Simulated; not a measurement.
System: GaO, space group P6_3/mmc (No. 194), 8 atoms in the cell.

```xyz
8
Lattice="3.0698 0.0000 0.0000 -1.5349 2.6585 0.0000 0.0000 0.0000 12.8721" Properties=species:S:1:pos:R:3 pbc="T T T"
Ga    0.0000    1.7724    1.9805
Ga    1.5349    0.8862    8.4166
Ga    0.0000    1.7724    4.4555
Ga    1.5349    0.8862   10.8916
O     0.0000    1.7724    7.6971
O     1.5349    0.8862    1.2610
O     0.0000    1.7724   11.6111
O     1.5349    0.8862    5.1750
```

Level of theory: DFT PBEsol, scalar-relativistic, plane waves, PAW, no spin polarisation, 12×12×2 k mesh, Gaussian smearing of 0.02 eV.

What does rigid-band transport give for the Seebeck coefficient?

At 300 K and 10¹⁹ cm⁻³ the Seebeck coefficient is 568 μV/K for holes and −134 μV/K for electrons; the larger size for holes shows the larger density-of-states mass of the valence band. At 300 K it goes from 767 to 181 μV/K for holes and from −310 to −10 μV/K for electrons between 10¹⁸ cm⁻³ and 10²¹ cm⁻³, so its size falls as carriers are added. At 10¹⁹ cm⁻³ the hole value goes from 568 to 673 μV/K on heating to 900 K.

The bands are interpolated from a finite k mesh, so the values are approximate.

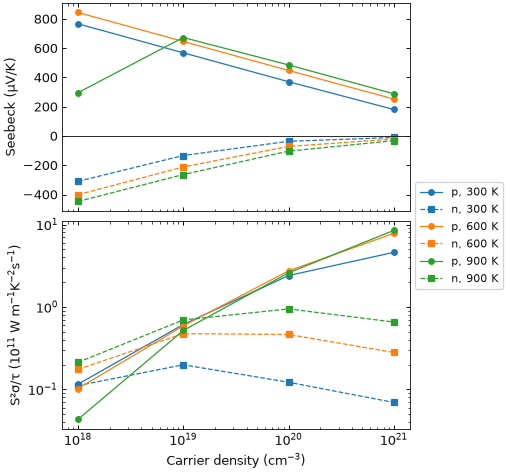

Seebeck coefficient and power factor over the relaxation time against doping (rigid bands, constant relaxation time, mean of three directions).

Timing: the run behind this (8 atoms in its input, 2 SCF iterations) took 9.3 min on 2 threads of AMD EPYC 9R45 (Zen 5), with a peak memory of 2 GiB. Launch command: `dft run input.yaml --threads 2 --pin off --max-ram 7168MiB --backend cpu --events-out ev --progress --plain --runs-dir out`. The host was shared, so the time is rough. The program was a development build.
